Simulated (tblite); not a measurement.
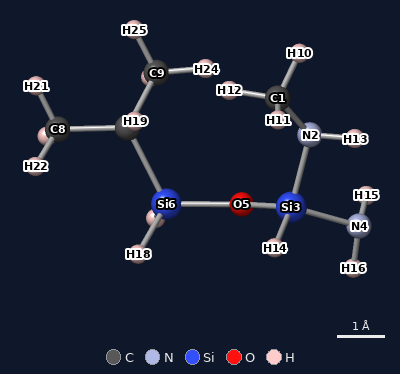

C₄H₁₆N₂OSi₂, before the relaxation. Style: ball-and-stick. Shown at a tilt.

All numbers below come from GFN2-xTB geometry optimisation, gas phase in tblite 0.8.0.

```xyz
25

C     2.1888    1.2432   -1.0416
N     2.4086   -0.0618   -0.4767
Si    2.0386   -0.5380    1.0987
N     3.0233   -1.8765    1.1635
O     0.4997   -1.1005    1.1561
Si   -1.0420   -0.5730    1.4456
C    -1.7767    0.4613    0.0240
C    -3.1921    0.9573    0.3340
C    -1.7586   -0.2797   -1.3179
H     2.5000    1.2512   -2.0822
H     2.7389    2.0223   -0.5136
H     1.1143    1.5070   -1.0274
H     3.3930   -0.2967   -0.5680
H     2.3908    0.4600    2.1125
H     2.7063   -2.4926    0.4300
H     2.8056   -2.3768    2.0450
H    -1.9041   -1.7483    1.6890
H    -1.0367    0.2378    2.6877
H    -1.1379    1.3466   -0.0638
H    -3.8954    0.1197    0.4463
H    -3.5679    1.6010   -0.4748
H    -3.2288    1.5420    1.2563
H    -2.3831   -1.1684   -1.2807
H    -0.7556   -0.5901   -1.5982
H    -2.1399    0.3769   -2.1138
```

**What does the optimiser find from here?**

After 263 geometry steps the energy has fallen by 0.628 eV. H15 moves most after the best rigid fit: 1.21 Å. Largest moves by element: H 1.21 Å, N 1.10 Å, O 1.07 Å, Si 0.74 Å, C 0.62 Å. Some distances before and after: Si3–N4 1.663 → 1.721 Å, O5–Si6 1.655 → 1.615 Å, N2–Si3 1.687 → 1.719 Å, N4–H16 1.037 → 1.005 Å. Among the angles between lasting bonds that change: Si3–O5–Si6 140.5° → 156.7°, O5–Si3–H14 115.8° → 102.1°, Si3–N2–H13 103.4° → 116.7°. Among other motions, groups turn about Si3–O5 by about 145°, O5–Si6 by about 105°. The run took 3 s on 1 thread of Arm Neoverse V1 (shared host).

The structure at the end:

```xyz
25

C     2.0889    1.5848   -0.6436
N     2.2608    0.1587   -0.5004
Si    2.0715   -0.6606    0.9985
N     2.2035   -2.3236    0.5754
O     0.6568   -0.1594    1.6380
Si   -0.9341    0.1151    1.6879
C    -1.6588    0.4886   -0.0387
C    -3.1751    0.6583    0.0279
C    -1.2908   -0.5912   -1.0552
H     1.7412    1.8228   -1.6522
H     3.0143    2.1409   -0.4574
H     1.3401    1.9158    0.0719
H     2.9690   -0.1967   -1.1242
H     3.0082   -0.4047    2.0879
H     1.7023   -2.6606   -0.2307
H     2.1330   -2.9935    1.3217
H    -1.5515   -1.0938    2.2453
H    -1.0775    1.2746    2.5721
H    -1.2390    1.4344   -0.4017
H    -3.6482   -0.2597    0.3708
H    -3.5825    0.9035   -0.9526
H    -3.4440    1.4543    0.7188
H    -1.7064   -1.5530   -0.7591
H    -0.2100   -0.6875   -1.1282
H    -1.6825   -0.3435   -2.0421
```

The end point in the same view:

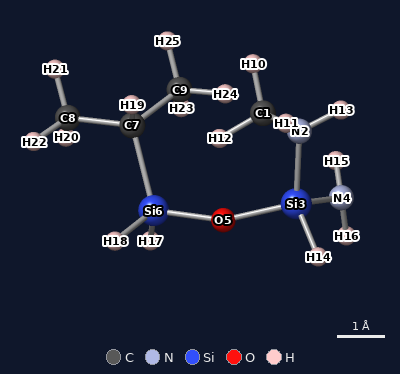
